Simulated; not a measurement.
## Run report: TiTe$_{2}$, density-of-states calculation

System: TiTe$_{2}$ (P-3m1, 3 atoms in the cell).
Method: DFT HSE06 form with exact-exchange fraction 0.2, scalar-relativistic, plane waves, PAW, no spin polarisation.

Figures and captions count atoms from 1; the log counts them from 0 in places.

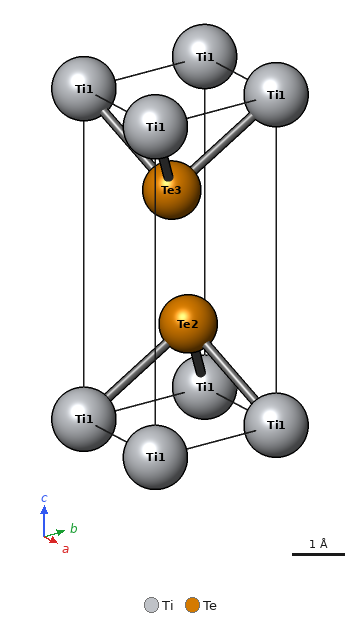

Figure 1. The input geometry (ball-and-stick view of the cell of the calculation, seen slightly off an axis; atoms are numbered from 1 in the order of the input). An atom can appear more than once, as a periodic image. Near neighbours in the periodic cell (some may lie outside the picture): Ti has 6 Te at 2.77 Å; Te has 3 Ti at 2.77 Å.

## Summary

```tsv
quantity	value
outcome	converged
space group (tolerance 0.01 Å)	P-3m1 (164)
electrons treated	44
free energy	−16468.3939 eV
Fermi energy	10.298 eV
gap on the k-point mesh	none (metallic)
pressure	0.08 GPa
largest force (length of the vector)	0.287 eV/Å
hardware	4 threads of Arm Neoverse V1, 24 GiB of memory available, shared host
wall time	35 s (CPU time 2.1 min)
peak memory	2.3 GiB
```

## Notes

The program warns: the exchange loop's threshold is looser than advised for the stress; the SCF threshold is looser than advised for the printed stress.

## Input file
```yaml
crystal:
  lattice:
    - [3.7623956771, -1.0e-10, 0.0]
    - [-1.8811978385, 3.2583302355, 0.0]
    - [0.0, 0.0, 6.5485410275]
  atoms:
    - { symbol: Ti, position: [0.0, 0.0, 0.0] }
    - { symbol: Te, position: [0.3333333333, 0.6666666667, 0.2622674881] }
    - { symbol: Te, position: [0.6666666667, 0.3333333333, 0.7377325119] }
basis:
  ecutwfc: 420
  ecutrho_ratio: 4
kpoints:
  mp_grid: { grid: [6, 6, 4] }
hamiltonian:
  xc: { preset: hse06, exx: { coeff: 0.2, omega: 0.20787 } }
scf:
  occupations: { method: gaussian, width: 0.05 }
  n_extra_bands: 11
output:
  forces: true
  stress: true
  eigenvalues: true
  populations: true
  dos: { projected: true, de: 0.02 }
```

Launch command:
```bash
dft run input.yaml --threads 4 --pin off --max-ram 8192MiB --backend cpu --events-out ev --progress --plain --runs-dir out
```

## Log
```
Warning: output.stress: scf.convergence.dr2_threshold = 1e-7 eV (the SCF's general default) is looser than the 3e-10 eV advised for a printed stress (1e-10 eV for each atom of the cell: 3). What an SCF threshold leaves in a stress goes as its square root, and in the free energy as the threshold itself, and one threshold admits the most on a small cell: of the crystals measured, under no hybrid functional and no lock of the moments, on runs that ended without the residual-converged pass, on stresses that held no estimate of that error, the worst erred by over 100 MPa in a component at 1e-7 eV an atom and by under 5 at 1e-10. Set scf.convergence.dr2_threshold to 3e-10 eV or tighter. The threshold is an SCF's pass mark: one that does not reach it within its budget of iterations ends unconverged, or closes short of it on a stop that the run arms, and scf.convergence.dr2_threshold's page says what that costs each kind of run
Warning: output.stress: scf.exx.energy_threshold = 1e-6 eV is looser than the 3e-8 eV advised for a stress under a hybrid functional (1e-8 eV for each atom of the cell: 3). Every SCF of the exchange loop can meet its threshold on dr2 while the loop round them stops early: no threshold on dr2 bounds what that leaves in the stress. Set scf.exx.energy_threshold to 3e-8 eV or tighter. The threshold is the loop's pass mark: a loop that does not reach it within its budget of cycles ends unconverged, and scf.exx.energy_threshold's page has the law
scf.n_extra_bands = 11 over 22 filled bands (N_el = 44.0): the run solves 33 bands
Engine: dft, aarch64-unknown-linux-gnu
Pseudopotentials: kind: paw
Pseudopotential: Ti, paw, valence charge 12, recommended cutoff 420 eV (normal), Ti.paw
Pseudopotential: Te, paw, valence charge 16, recommended cutoff 420 eV (normal), Te.paw
Functional definition: unnamed
  parameter a_1 = 0.2
  parameter omega_1 = 0.20787/angstrom
  exchange = pbe_x + (-a_1)*pbe_x_sr(omega_1) + a_1*exact_x_sr(omega_1)
  correlation = pbe_c
Crystal: 3 atoms, lattice volume = 80.279 Å³
Basis set: ecut = 420 eV, 1581 PW (Γ), exchange–correlation on 54×54×90 points (8 copies of the dense FFT grid, shifted against one another)
Bands: 33, of which v1, the nominal top of the filled ones, is band 22 counted from 1 (21 counted from 0)
Symmetry: 12 space group operations
Space group: P-3m1 (ITA 164), of the structure as read, at distance tolerance 4.3e-5 Å
k-points: 24 of 144
Non-local potential: Ti, projectors of the file, l = 0: 3, l = 1: 2, l = 2: 3, l = 3: 1
Non-local potential: Te, projectors of the file, l = 0: 2, l = 1: 2, l = 2: 2, l = 3: 2
PAW form: soft (Blöchl's): semilocal exchange-correlation on the pseudo side does not see the compensation charge
PAW frozen core: Ti, regenerated for the run's functional, and the local potential with it (the file was generated under x = pbe(κ = 0.804, μ = 0.2195149727645171), c = pbe(β = 0.06672455060314922))
PAW frozen core: Te, regenerated for the run's functional, and the local potential with it (the file was generated under x = pbe(κ = 0.804, μ = 0.2195149727645171), c = pbe(β = 0.06672455060314922))
PAW one-centre angular grid: Ti, 590 points (default); XC on 64 Gauss nodes
PAW one-centre angular grid: Te, 590 points (default); XC on 64 Gauss nodes
Initial density: superposition of atomic densities (neutral atoms: chi_scale 0, normalization atom), corrected by the library's trained network
Initial wavefunctions: pseudopotential atomic-orbital guess
Functional: x = pbe(κ = 0.804, μ = 0.2195149727645171), c = pbe(β = 0.06672455060314922), warm-up for x = pbe(κ = 0.804, μ = 0.2195149727645171) + 0.2 (exact − pbe) at short range (hse, ω = 0.20787 Å⁻¹), c = pbe(β = 0.06672455060314922)
SCF iter   1: F=—  HF=-16461.673120 eV  |F-HF|=—  |Δ(HF+E_count)|=         —  Δρ=3.10e-3  dr2=1.01e-2  ethr=1.77e-3  ⟨swp⟩=8.8  Hψ=3368  notcnv=0
preconditioner: auto → none  [insulator: Δε(μ)=0.071 eV  Ē_g=9.427 eV  σ=0.050 eV  W_gap=0.69  n_scr=22 (ndim 8)  ℏωp=16.6 eV  f_vac=0.014  D(μ)=1.17/eV (n_scr^D=2)]
SCF iter   2: F=—  HF=-16461.679763 eV  |F-HF|=—  |Δ(HF+E_count)|=   6.64e-3  Δρ=6.43e-3  dr2=7.44e-2  ethr=2.29e-5  ⟨swp⟩=5.2  Hψ=2193  notcnv=0  defer=12
SCF iter   3: F=—  HF=-16461.673932 eV  |F-HF|=—  |Δ(HF+E_count)|=   5.83e-3  Δρ=2.46e-3  dr2=1.42e-2  ethr=2.29e-5  ⟨swp⟩=3.5  Hψ=2002  notcnv=0  defer=4
iter 4 solved again at ethr=1.18e-6 eV; its pass at ethr=2.29e-5 eV (dr2=5.17e-4 eV) is discarded
SCF iter   4: F=—  HF=-16461.672691 eV  |F-HF|=—  |Δ(HF+E_count)|=   1.24e-3  Δρ=6.60e-4  dr2=5.10e-4  ethr=1.18e-6  ⟨swp⟩=2.2  Hψ=2677  notcnv=0  defer=2
SCF iter   5: F=—  HF=-16461.672717 eV  |F-HF|=—  |Δ(HF+E_count)|=   2.65e-5  Δρ=1.49e-4  dr2=8.98e-6  ethr=1.16e-6  ⟨swp⟩=2.2  Hψ=1332  notcnv=0  defer=2
SCF iter   6: F=—  HF=-16461.672730 eV  |F-HF|=—  |Δ(HF+E_count)|=   1.22e-5  Δρ=3.06e-5  dr2=5.14e-7  ethr=2.04e-8  ⟨swp⟩=3.9  Hψ=1575  notcnv=0  defer=2
SCF iter   7: F=—  HF=-16461.672730 eV  |F-HF|=—  |Δ(HF+E_count)|=   2.45e-7  Δρ=8.41e-6  dr2=6.72e-8  ethr=1.17e-9  ⟨swp⟩=3.8  Hψ=1810  notcnv=0  defer=2
SCF iter   8: F=—  HF=-16461.672730 eV  |F-HF|=—  |Δ(HF+E_count)|=   1.12e-8  Δρ=2.22e-6  dr2=1.81e-9  ethr=1.53e-10  ⟨swp⟩=3.1  Hψ=1681  notcnv=0  defer=1
SCF iter   9: F=-16461.672730 eV  HF=-16461.672730 eV  |F-HF|=3.64e-10  |Δ(HF+E_count)|=  5.60e-10  Δρ=5.29e-7  dr2=3.83e-10  ethr=4.12e-12  ⟨swp⟩=3.7  Hψ=1825  notcnv=0
SCF 1 converged in 9 iterations: F = -16461.672730 eV  dr2 = 3.83e-10
  greatest PAW one-centre occupation: 0.999 electrons in one spin orbital (limit 2), on the Ti atom at site 0 (counted from 0), in its partial waves of l = 0
Initial density: handed on by an earlier stage of this run
Initial wavefunctions: those handed on with the density
Functional: x = pbe(κ = 0.804, μ = 0.2195149727645171) + 0.2 (exact − pbe) at short range (hse, ω = 0.20787 Å⁻¹), c = pbe(β = 0.06672455060314922)
Exchange kernel: α = 0.2000, screened, ω = 0.2079 Å⁻¹, Wigner–Seitz truncation, v(0) = 1046.5593 eV·Å³, q-mesh 6×6×4, nearest image of the exchange supercell L = 22.57 Å, pair-density grid 18×18×30, without the augmentation charges, whose exchange is taken in its separable form by FFT convolution over the k-point mesh (sized by the pseudopotential files, 24×24×45 at the most), smooth part of the exact exchange by density-matrix convolution
Frozen-core exchange: fock
iter 1 solved again at ethr=2.91e-3 eV; its pass at ethr=1.00e-1 eV (dr2=1.28e0 eV) is discarded
SCF iter   1: F=—  HF=-16468.554904 eV  |F-HF|=—  |Δ(HF+E_count)|=         —  Δρ=2.71e-2  dr2=1.42e0  ethr=2.91e-3  ⟨swp⟩=3.2  Hψ=3231  notcnv=0
preconditioner: auto → Kerker (q_TF=auto, 2.468 Å⁻¹)  [metal: Δε(μ)=0.021 eV  Ē_g=10.599 eV  σ=0.050 eV  W_gap=0.22  n_scr=22 (ndim 8)  ℏωp=16.6 eV  f_vac=0.014  D(μ)=1.81/eV (n_scr^D=10)]
SCF iter   2: F=—  HF=-16468.388235 eV  |F-HF|=—  |Δ(HF+E_count)|=   1.67e-1  Δρ=1.03e-2  dr2=9.52e-2  ethr=2.91e-3  ⟨swp⟩=3.6  Hψ=1736  notcnv=0
SCF iter   3: F=—  HF=-16468.378535 eV  |F-HF|=—  |Δ(HF+E_count)|=   9.70e-3  Δρ=3.17e-3  dr2=1.93e-2  ethr=2.11e-4  ⟨swp⟩=3.1  Hψ=1774  notcnv=0
SCF iter   4: F=—  HF=-16468.379304 eV  |F-HF|=—  |Δ(HF+E_count)|=   7.69e-4  Δρ=3.96e-3  dr2=2.64e-2  ethr=3.83e-5  ⟨swp⟩=3.0  Hψ=1652  notcnv=0
SCF iter   5: F=—  HF=-16468.377206 eV  |F-HF|=—  |Δ(HF+E_count)|=   2.10e-3  Δρ=1.49e-3  dr2=7.55e-3  ethr=3.83e-5  ⟨swp⟩=2.0  Hψ=1427  notcnv=0
SCF iter   6: F=—  HF=-16468.376901 eV  |F-HF|=—  |Δ(HF+E_count)|=   3.05e-4  Δρ=2.04e-4  dr2=5.72e-3  ethr=6.38e-6  ⟨swp⟩=2.4  Hψ=1367  notcnv=0
SCF iter   7: F=—  HF=-16468.393910 eV  |F-HF|=—  |Δ(HF+E_count)|=   1.70e-2  Δρ=1.63e-3  dr2=4.95e-3  ethr=3.13e-7  ⟨swp⟩=4.2  Hψ=2105  notcnv=0
SCF iter   8: F=—  HF=-16468.394127 eV  |F-HF|=—  |Δ(HF+E_count)|=   2.17e-4  Δρ=9.20e-4  dr2=1.46e-3  ethr=3.13e-7  ⟨swp⟩=4.0  Hψ=1672  notcnv=0
SCF iter   9: F=—  HF=-16468.394106 eV  |F-HF|=—  |Δ(HF+E_count)|=   2.04e-5  Δρ=1.97e-4  dr2=4.69e-5  ethr=3.13e-7  ⟨swp⟩=3.4  Hψ=1594  notcnv=0
SCF iter  10: F=—  HF=-16468.394092 eV  |F-HF|=—  |Δ(HF+E_count)|=   1.43e-5  Δρ=9.36e-5  dr2=3.12e-5  ethr=5.87e-8  ⟨swp⟩=3.8  Hψ=1757  notcnv=0  defer=2
SCF iter  11: F=-16468.394115 eV  HF=-16468.394115 eV  |F-HF|=3.37e-7  |Δ(HF+E_count)|=   2.30e-5  Δρ=2.74e-5  dr2=3.70e-6  ethr=1.33e-8  ⟨swp⟩=3.5  Hψ=1773  notcnv=0  defer=3
SCF 2 stopped early in 11 iterations: F = -16468.394115 eV  dr2 = 3.70e-6
  Residual-converged pass: ⟨swp⟩=3.8  Hψ=2028  notcnv=0  max |occ|·‖R‖ = 6.5e-6 eV (tolerance 6.7e-6 eV)  dr2=3.70e-6  dr2_onsite=2.97e-8  max |Δocc| = 3.3e-10
hybrid outer 1: dexx = +2.058e-2 eV, tail = 7.61e-5 eV
Exchange kernel: α = 0.2000, screened, ω = 0.2079 Å⁻¹, Wigner–Seitz truncation, v(0) = 1046.5593 eV·Å³, q-mesh 6×6×4, nearest image of the exchange supercell L = 22.57 Å, pair-density grid 18×18×30, without the augmentation charges, whose exchange is taken in its separable form by FFT convolution over the k-point mesh (sized by the pseudopotential files, 24×24×45 at the most), smooth part of the exact exchange by density-matrix convolution
Frozen-core exchange: fock
SCF iter   1: F=—  HF=-16468.393933 eV  |F-HF|=—  |Δ(HF+E_count)|=         —  Δρ=5.95e-5  dr2=2.74e-6  ethr=8.65e-7  ⟨swp⟩=3.8  Hψ=1749  notcnv=0
preconditioner: auto → Kerker (q_TF=auto, 2.468 Å⁻¹)  [metal: Δε(μ)=0.007 eV  Ē_g=10.406 eV  σ=0.050 eV  W_gap=0.07  n_scr=22 (ndim 8)  ℏωp=16.6 eV  f_vac=0.014  D(μ)=1.89/eV (n_scr^D=10)]
SCF iter   2: F=—  HF=-16468.393933 eV  |F-HF|=—  |Δ(HF+E_count)|=   2.99e-7  Δρ=2.18e-5  dr2=5.04e-7  ethr=6.08e-9  ⟨swp⟩=4.0  Hψ=1583  notcnv=0  defer=1
SCF iter   3: F=—  HF=-16468.393933 eV  |F-HF|=—  |Δ(HF+E_count)|=   1.15e-7  Δρ=1.63e-5  dr2=4.60e-7  ethr=1.06e-9  ⟨swp⟩=2.8  Hψ=1375  notcnv=0  defer=12
SCF iter   4: F=—  HF=-16468.393933 eV  |F-HF|=—  |Δ(HF+E_count)|=   2.03e-8  Δρ=1.22e-5  dr2=1.40e-7  ethr=1.04e-9  ⟨swp⟩=2.5  Hψ=1348  notcnv=0  defer=8
SCF iter   5: F=—  HF=-16468.393933 eV  |F-HF|=—  |Δ(HF+E_count)|=   2.42e-8  Δρ=3.11e-6  dr2=1.04e-8  ethr=3.06e-10  ⟨swp⟩=3.4  Hψ=1582  notcnv=0  defer=9
SCF iter   6: F=-16468.393933 eV  HF=-16468.393933 eV  |F-HF|=2.91e-10  |Δ(HF+E_count)|=   1.22e-9  Δρ=7.69e-7  dr2=8.15e-10  ethr=2.30e-11  ⟨swp⟩=4.0  Hψ=1943  notcnv=0  defer=9
SCF 3 converged in 6 iterations: F = -16468.393933 eV  dr2 = 8.15e-10
  Residual-converged pass: ⟨swp⟩=4.0  Hψ=1933  notcnv=0  max |occ|·‖R‖ = 2.6e-7 eV (tolerance 2.7e-7 eV)  dr2=7.79e-10  dr2_onsite=6.21e-11  max |Δocc| = 3.1e-12
```

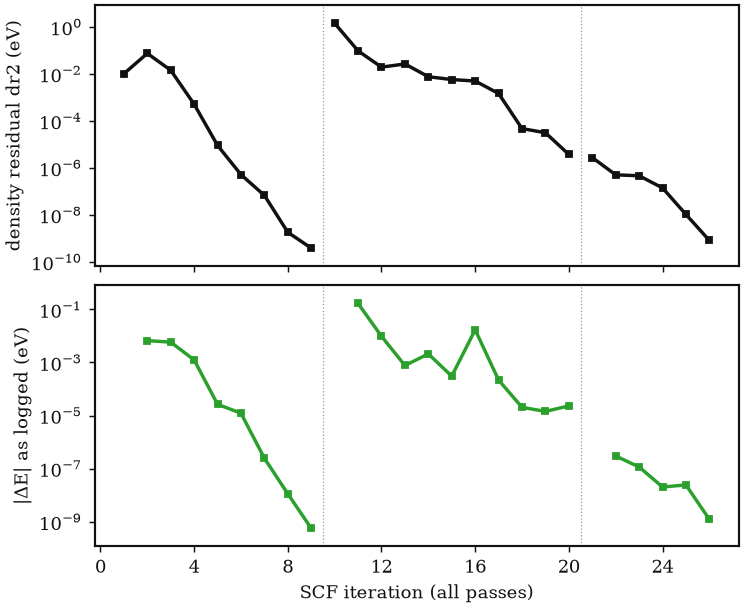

Figure 2. Convergence of the self-consistent field: density residual dr2 and size of the energy change against the SCF iteration. The run starts with a semilocal functional; after that each stretch between dotted lines is one SCF of the hybrid functional between two exact rebuilds of the exchange operator by the outer loop. Early passes are stopped at a loose threshold. The passes take 9, 11 and 6 iterations.

```
hybrid outer 2: dexx = +4.652e-7 eV, tail = 1.03e-8 eV, Δε = 2.80e-3 eV (about 5.32e-5 eV left of the loop's levels), ΔF = 2.35e-3 eV/Å (tail 4.39e-4)
hybrid SCF converged: 2 outer / 17 inner (+9 warm-up), last move |dexx| = 4.65e-7 eV, tail = 1.03e-8 eV
Stability not checked: this state was not tested for a lower state beside it, because the functional holds exact exchange (a hybrid, or Hartree-Fock), whose exchange loop this test does not read (fock_operator; see scf.lower_state_search)
Free energy (F): -16468.393933 eV
Frozen-core exchange: fock
Harris-Foulkes:  -16468.393933 eV  (|F-HF|=2.91e-10)
Internal energy: -16468.391569 eV  (E = F + TS)
E sigma→0 (E₀):  -16468.392751 eV
Entropy (-TS):   -0.002364 eV (-0.788 meV/atom)
Fermi energy:    10.298081 eV
--- Per-component energies (eV) ---
  E_band       = -747.617973
  E_kinetic    = 632.287156
  E_local      = -3433.761133  (includes V_loc(G=0)·N_el)
  E_nonlocal   = -616.694174
  E_hartree    = 2003.144090
  E_xc         = -293.214165
  E_vxc        = -279.209871  (∫ρ·V_xc dr)
  E_exx        = -103.881236  (= α·E_x^exact, valence–valence)
  E_paw        = -10328.381782  (= ΣΔE_a)
  E_vpaw       = -848.765495  (= ΣTr[D̂ρ^β])
  E_aug_tail   = -0.000217  (compensation charges beyond the density's cutoff)
  E_ewald      = -4327.462039
  E_core_change = -0.428069  (= ΣΔE_core)
  E_smearing   = -0.002364  (= −TS)
  E_closure    = -0.000000  (closes the sum)
  Σ components = -16468.393933   (vs F -16468.393933, Δ=0.00e0)
--- Forces (eV/Å), atoms counted from 1 ---
  atom   1  Ti     0.00000000    -0.00000000     0.00000000
  atom   2  Te    -0.00000000    -0.00000000    -0.28716461
  atom   3  Te     0.00000000     0.00000000     0.28716461
  max |Σ_I F_I| component: 5.78e-19 eV/Å
--- Stress (GPa, compression-positive) ---
        0.228708       0.000000       0.000000
       -0.000000       0.228708       0.000000
        0.000000       0.000000      -0.206814
  P = ⅓ Tr σ = 0.0835 GPa (0.835 kbar)
--- Band table (eV; the first three rows and the last of 24) ---
  k-point 0: bands = ["-51.4111", "-28.4008", "-28.4008", "-28.3940", "-28.3940", "-28.3685", "-28.3685", "-28.3671", "-28.3671", "-28.3570", "-28.3546", "-26.3350", "-26.3350", "-26.3283", "-3.4044", "-1.7683", "4.2930", "8.1318", "8.1318", "10.5637", "10.8253", "10.8253", "10.8639", "11.3111", "11.3111", "13.6334", "13.6334", "15.7737", "16.6521", "18.5153", "18.5153", "19.8299", "20.9152"]
  k-point 1: bands = ["-51.4111", "-28.4018", "-28.4018", "-28.3935", "-28.3935", "-28.3683", "-28.3683", "-28.3669", "-28.3669", "-28.3566", "-28.3550", "-26.3350", "-26.3350", "-26.3283", "-3.2334", "-2.0851", "4.9904", "8.1653", "8.1653", "8.9298", "10.8203", "10.8203", "11.1456", "11.1456", "11.4733", "13.8608", "13.8608", "15.9419", "17.6109", "18.4704", "18.4704", "19.0155", "20.3696"]
  k-point 2: bands = ["-51.4111", "-28.4025", "-28.4025", "-28.3930", "-28.3930", "-28.3682", "-28.3682", "-28.3667", "-28.3667", "-28.3558", "-28.3558", "-26.3351", "-26.3351", "-26.3284", "-2.8778", "-2.5723", "6.3821", "7.1381", "8.2005", "8.2005", "10.8194", "10.8194", "10.9920", "10.9920", "11.6152", "14.0808", "14.0808", "16.1898", "17.7554", "18.3823", "18.3823", "19.7014", "20.1138"]
  k-point 23: bands = ["-51.4070", "-28.4021", "-28.3906", "-28.3906", "-28.3872", "-28.3729", "-28.3729", "-28.3704", "-28.3664", "-28.3491", "-28.3491", "-26.3773", "-26.3773", "-26.3016", "-1.1002", "-1.1002", "5.5875", "5.5875", "5.9168", "6.4861", "8.0417", "8.0417", "11.6251", "11.6251", "11.6925", "13.4525", "13.4525", "16.3120", "16.3120", "16.9307", "17.5699", "20.8385", "21.2443"]
--- Löwdin populations: 3 sites ---
  site symbol       q [e]
     0     Ti     11.3591
     1     Te     16.2148
     2     Te     16.2148
  spilling = 0.004799 (of n_electrons = 44.000000)
```

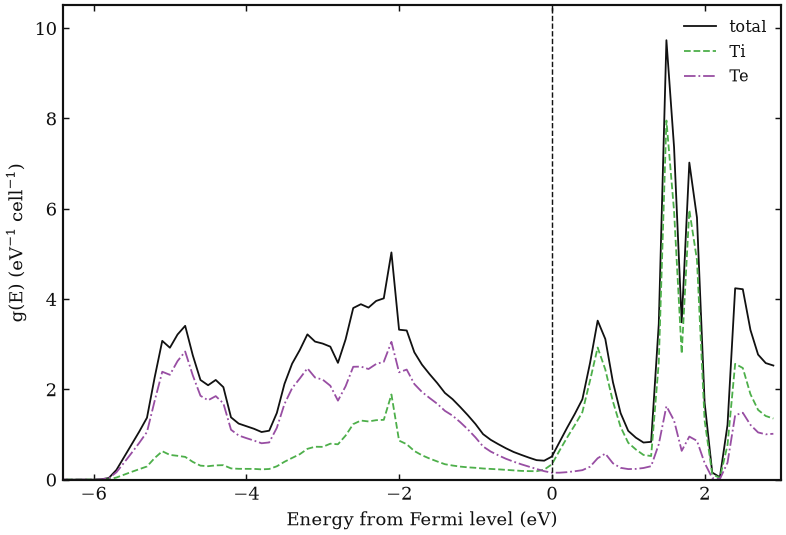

Figure 3. Density of states (projected on Löwdin-orthogonalised atomic shells), with energies from the Fermi level. There are states at the Fermi level: a metal at this level of theory.

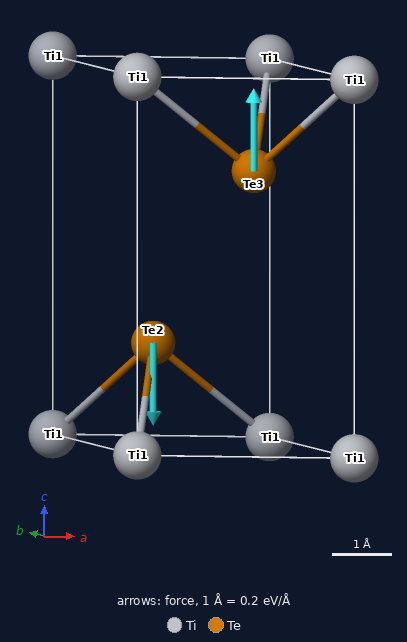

Figure 4. Forces on the atoms as teal arrows (ball-and-stick view of the cell of the calculation, seen at an oblique angle; atoms are numbered from 1 in the order of the input). The largest act on Te2, Te3 (0.29 eV/Å). The geometry is not a stationary point of this energy.
